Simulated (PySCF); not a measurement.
# NMR shielding calculation of C7H15OPSi

- system: C7H15OPSi
- method: GIAO PBE0/pcSseg-1 NMR shielding, non-relativistic, gas phase (PySCF 2.14.0)

The geometry comes from this level: PBE0-D3(BJ)/def2-SVP. Figures and captions count atoms from 1; the log counts them from 0 in places.

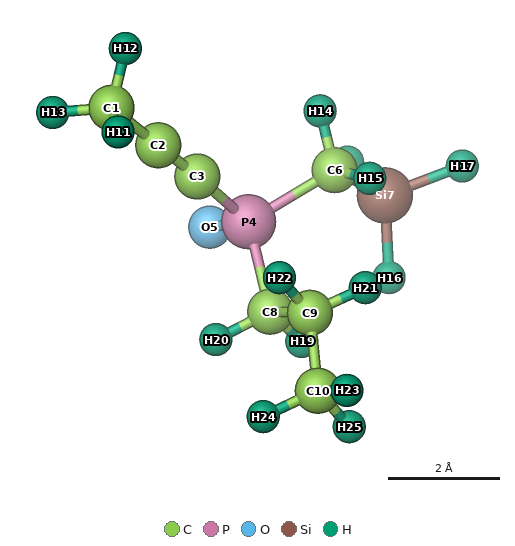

The structure as given in the input (ball-and-stick view, seen at a tilt; atoms are numbered from 1 in the order of the input). Bond lengths as drawn: C–C 1.22 to 1.52 Å, C–H 1.10 Å, C–P 1.77 to 1.82 Å, C–Si 1.90 Å, H–Si 1.49 to 1.50 Å and O–P 1.50 Å.

**Input file**
```
{"job": {"kind": "nmr", "xc": "PBE0", "basis": "pcSseg-1"}, "charge": 0, "multiplicity": 1}
C     -2.582861    -2.781676     0.584510
C     -1.852805    -1.600699     0.167118
C     -1.246900    -0.607003    -0.188442
P     -0.424407     0.828838    -0.820128
O     -0.888073     1.269282    -2.174083
C     -0.682324     2.108284     0.438516
Si    -0.261282     3.815385    -0.276482
C      1.335889     0.370911    -0.784127
C      1.917062    -0.091810     0.544135
C      3.353024    -0.577461     0.415202
H     -1.933760    -3.470214     1.146767
H     -3.432909    -2.509720     1.229213
H     -2.979489    -3.321733    -0.289169
H     -1.753495     2.102197     0.697549
H     -0.114502     1.894932     1.357743
H      1.067547     3.778251    -0.957014
H     -0.174867     4.786969     0.858382
H     -1.312191     4.269769    -1.225343
H      1.873743     1.246967    -1.185596
H      1.419311    -0.416072    -1.553480
H      1.875040     0.733800     1.274833
H      1.285803    -0.897131     0.956839
H      3.756496    -0.901738     1.386184
H      3.422198    -1.429980    -0.278812
H      4.009949     0.217067     0.027159
```

The first line tells a small driver script what to run in PySCF; the rest is the geometry in Å.

Hardware: 1 CPU thread, shared host.

Run as:
```bash
OMP_NUM_THREADS=1 python <driver script> task.json out
```

**The program's output**
```
coarse grid: 21240 points
cycle   1  E = -980.8069705764  dE =  1.100e+00  |g| = 9.800e-01  |ddm| = 4.829e+00
cycle   2  E = -980.1458568526  dE =  6.611e-01  |g| = 2.009e+00  |ddm| = 5.059e+00
cycle   3  E = -980.9836758286  dE = -8.378e-01  |g| = 3.061e-01  |ddm| = 4.352e+00
cycle   4  E = -981.0049165780  dE = -2.124e-02  |g| = 8.935e-02  |ddm| = 4.422e-01
cycle   5  E = -981.0062312007  dE = -1.315e-03  |g| = 5.104e-02  |ddm| = 9.760e-02
cycle   6  E = -981.0068592358  dE = -6.280e-04  |g| = 1.227e-02  |ddm| = 4.419e-02
cycle   7  E = -981.0068923548  dE = -3.312e-05  |g| = 3.617e-03  |ddm| = 1.342e-02
cycle   8  E = -981.0068957295  dE = -3.375e-06  |g| = 5.012e-04  |ddm| = 5.138e-03
final grid: 194096 points
cycle   9  E = -981.0787106558  dE = -3.197e-05  |g| = 1.164e-02  |ddm| = 4.254e-02
cycle  10  E = -981.0786652173  dE =  4.544e-05  |g| = 1.888e-02  |ddm| = 3.288e-02
cycle  11  E = -981.0787398751  dE = -7.466e-05  |g| = 3.199e-03  |ddm| = 2.479e-02
cycle  12  E = -981.0787418629  dE = -1.988e-06  |g| = 2.432e-04  |ddm| = 3.676e-03
cycle  13  E = -981.0787418706  dE = -7.730e-09  |g| = 1.760e-04  |ddm| = 4.329e-04
cycle  14  E = -981.0787418768  dE = -6.154e-09  |g| = 7.685e-05  |ddm| = 1.939e-04
cycle  15  E = -981.0787418782  dE = -1.432e-09  |g| = 1.531e-05  |ddm| = 7.137e-05
cycle  16  E = -981.0787418783  dE = -6.139e-11  |g| = 2.372e-06  |ddm| = 1.907e-05
```

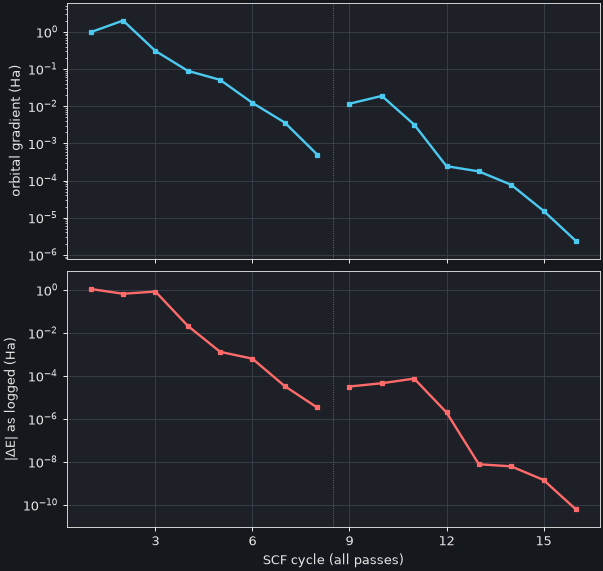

Convergence of the self-consistent field: orbital gradient and size of the energy change against the SCF cycle. The dotted line marks the change from a coarse to the final integration grid. The first 8 cycles use a coarse grid, the final grid takes over at cycle 9, and the field converges after 16 cycles in all.

```
converged SCF energy = -981.0787418783

GIAO shielding tensors (ppm)
atom      isotropic    diamagn.    paramagn.     s11        s22        s33       span
  0 C      179.255     254.058     -74.803    170.549    170.890    196.326     25.776
  1 C       78.539     272.843    -194.303     -7.257     -0.240    243.114    250.371
  2 C      102.004     274.085    -172.080     11.573     16.492    277.949    266.376
  3 P      320.358     965.894    -645.536    230.389    255.465    475.221    244.832
  4 O      210.878     390.301    -179.423    119.467    226.973    286.194    166.726
  5 C      171.962     262.338     -90.376    150.415    170.945    194.525     44.110
  6 Si     426.344     877.959    -451.616    404.934    416.568    457.529     52.595
  7 C      148.411     261.426    -113.015    121.969    146.508    176.757     54.789
  8 C      164.560     250.901     -86.340    156.607    165.412    171.663     15.056
  9 C      167.134     244.350     -77.216    155.207    160.024    186.171     30.964
 10 H       29.377      30.999      -1.622     24.130     28.012     35.989     11.859
 11 H       29.274      28.029       1.245     24.153     27.527     36.144     11.991
 12 H       29.170      27.464       1.706     24.171     27.214     36.124     11.952
 13 H       29.879      32.133      -2.254     25.152     29.317     35.167     10.015
 14 H       30.300      35.544      -5.244     25.658     29.991     35.251      9.593
 15 H       27.379      28.115      -0.736     23.240     27.381     31.517      8.278
 16 H       27.436      26.724       0.712     24.096     25.007     33.205      9.109
 17 H       27.128      26.838       0.291     23.224     25.470     32.692      9.468
 18 H       29.529      35.063      -5.534     25.802     29.471     33.313      7.511
 19 H       29.843      35.507      -5.664     26.380     29.443     33.706      7.325
 20 H       30.427      34.400      -3.972     24.835     31.608     34.839     10.004
 21 H       29.924      35.589      -5.664     24.149     30.728     34.896     10.747
 22 H       30.016      27.570       2.446     25.290     27.153     37.606     12.316
 23 H       30.362      29.051       1.311     26.000     28.560     36.527     10.527
 24 H       30.304      27.927       2.376     25.812     28.621     36.478     10.666
```

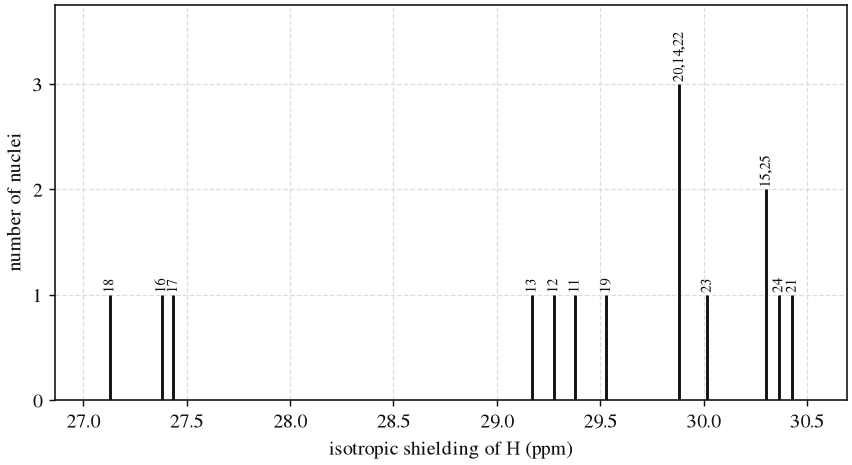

Isotropic shieldings of the hydrogen nuclei in this fixed geometry, labelled by atom number; shielding grows to the right, so chemical shift grows to the left. The least shielded is H18 (27.1 ppm), the most shielded H21 (30.4 ppm).

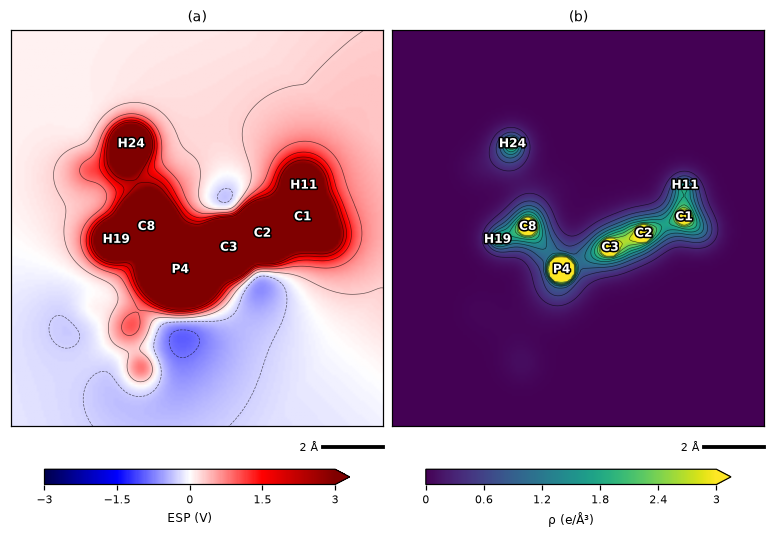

(a) electrostatic potential; (b) electron density on the plane of atoms C3, P4 and C8. C–C (1.22 Å): ρ at the midpoint is about 2.6 e/Å³. C–P (1.77 Å): ρ is about 1.2 e/Å³ halfway. C–H (1.10 Å): ρ is about 1.9 e/Å³ halfway. C–P (1.82 Å): ρ is about 1.2 e/Å³ halfway.

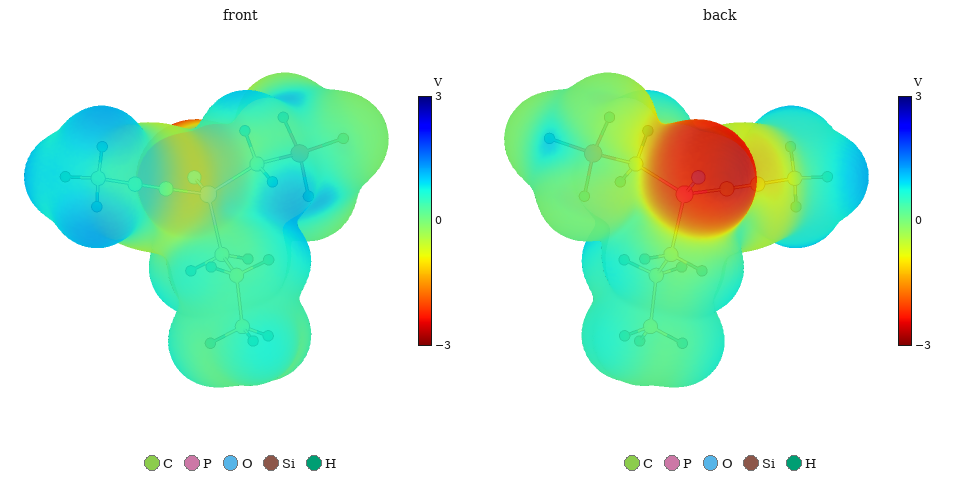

The electrostatic potential painted on the density surface at 0.002 e/bohr³, seen at a tilt and from behind; red is negative and blue positive. A positive charge is drawn to the negative regions and a negative charge to the positive ones. Its dipole moment is 5.11 D.

**Key numbers**

```tsv
quantity	value
outcome	converged
total energy	−981.078742 hartree
HOMO	−7.44 eV
LUMO	−0.09 eV
dipole moment	5.11 D
isotropic shielding, C	78.5 to 179.3 ppm
isotropic shielding, P	320.4 ppm
isotropic shielding, O	210.9 ppm
isotropic shielding, Si	426.3 ppm
isotropic shielding, H	27.1 to 30.4 ppm
wall time	2.5 min
peak memory	1.3 GiB
```

Hardware used: one thread of Intel Xeon Platinum 8259CL. The machine was shared with other jobs.
